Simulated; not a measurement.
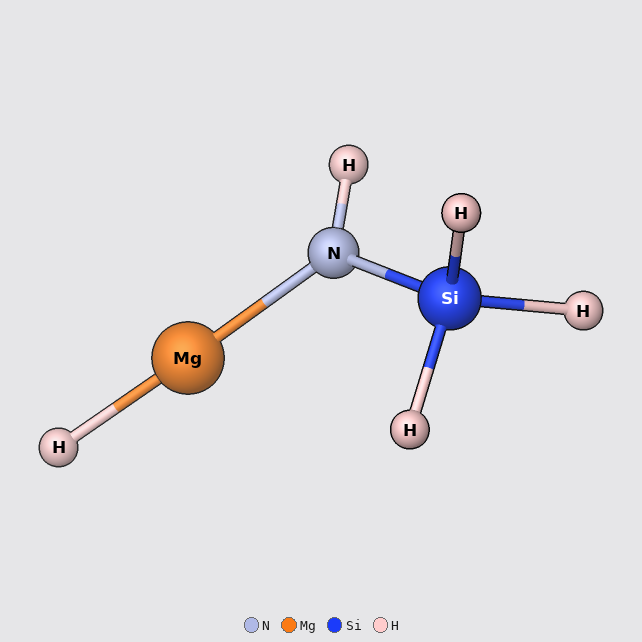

The geometry was computed by an optimisation with PBE-D4/def2-SVP. No frequency run is at hand to confirm it as a minimum. Properties computed with RKS PBE-D4/def2-SVP.

Computed properties:

The species is H5MgNSi.
- dipole moment: 1.39 D
- dispersion correction: −13.7 kJ/mol

Time and hardware: a run of the calculation behind this (8 atoms in its input) needed 37 s of wall time on 2 threads of Arm Neoverse V2. The host was shared with other jobs. The program was a development build.
